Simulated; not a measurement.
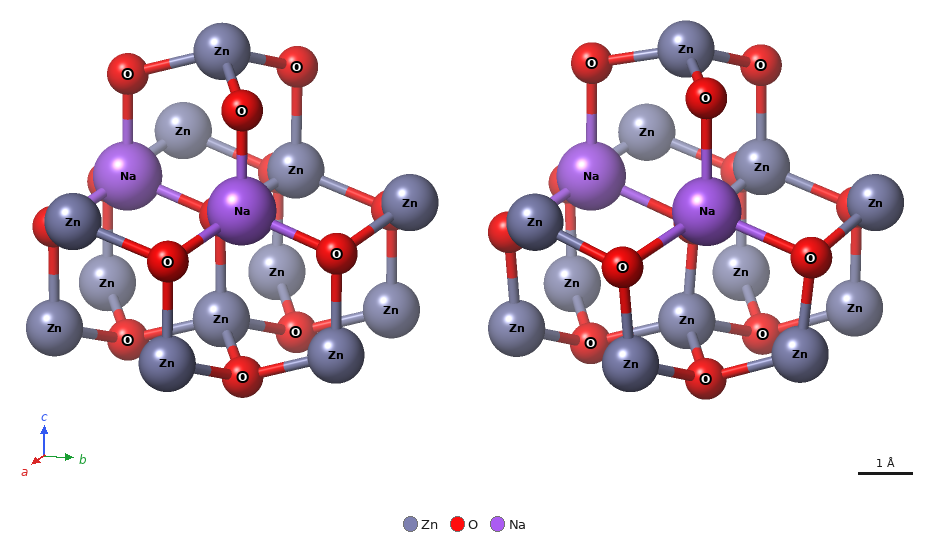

Two geometries of a defect cell of composition Zn46O48Na2, drawn at one scale. One is the start of a relaxation, the other its converged end. A ball-and-stick model of the atoms within 4.2 Å of the atom that moves most (axes of the cell of the calculation (origin shifted)), seen slightly off an axis.

Method: DFT, PBEsol, PAW, plane waves. Settings: plane-wave cutoff 420 eV; k-point mesh 1 × 1 × 1; mesh shifted by (0.25, 0.25, 0.25); no spin polarisation; atoms relaxed in a fixed cell; force threshold 0.03 eV/Å; at most 80 steps.

Q: Which geometry has the lower energy?

A: The right one is the relaxed one. An O atom moves most: 0.28 Å along [−1 1 −1]. By element the largest moves are O 0.28 Å, Zn 0.08 Å, Na 0.03 Å. The cell doesn't change. Among the contacts that change: Na–O 1.952 → 2.198 Å, Na–O 1.924 → 2.150 Å, Na–O 1.966 → 2.185 Å, Na–O 1.998 → 2.201 Å. Among the angles between lasting bonds that change: Zn–O–Zn 106.8° → 120.7°, Na–O–Na 110.2° → 99.5°, O–Zn–O 107.6° → 115.5°. Over 4 geometry steps the energy falls by 2.395 eV per cell of the calculation. The largest force component goes from 2.7 to 0.018 eV/Å. Cost: 6.3 s on 1 × NVIDIA GB200 with 8 threads of Arm Neoverse-V2, peak memory 2 GiB.
